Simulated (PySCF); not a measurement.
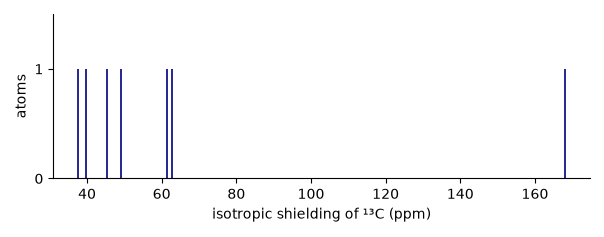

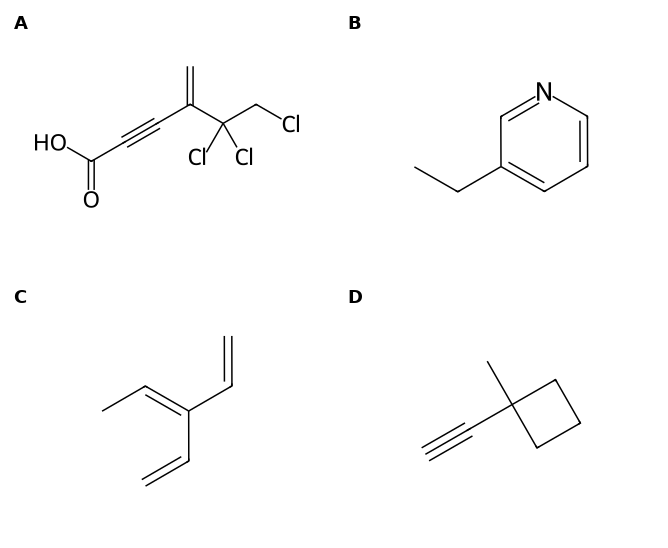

The sticks are computed shieldings of one of the molecules, for one fixed geometry (PBE0-D3(BJ)/def2-SVP) with near-equal lines merged to their mean. Low shielding means a high chemical shift. Method: GIAO PBE0/pcSseg-1 NMR shielding, non-relativistic, gas phase (PySCF 2.14.0).

Question: Match the spectrum to a structure.

Answer: C, `C=CC(C=C)=CC`. Its 7 C atoms give lines at 37.5, 39.7, 45.2, 49.0, 61.4, 62.8, 168.1 ppm.

Cost: 4 timed runs behind this (PBE0/pcSseg-1 NMR shielding; inputs of 17 atoms) needed 17 to 62 s of wall time each, on one thread (processor not recorded).
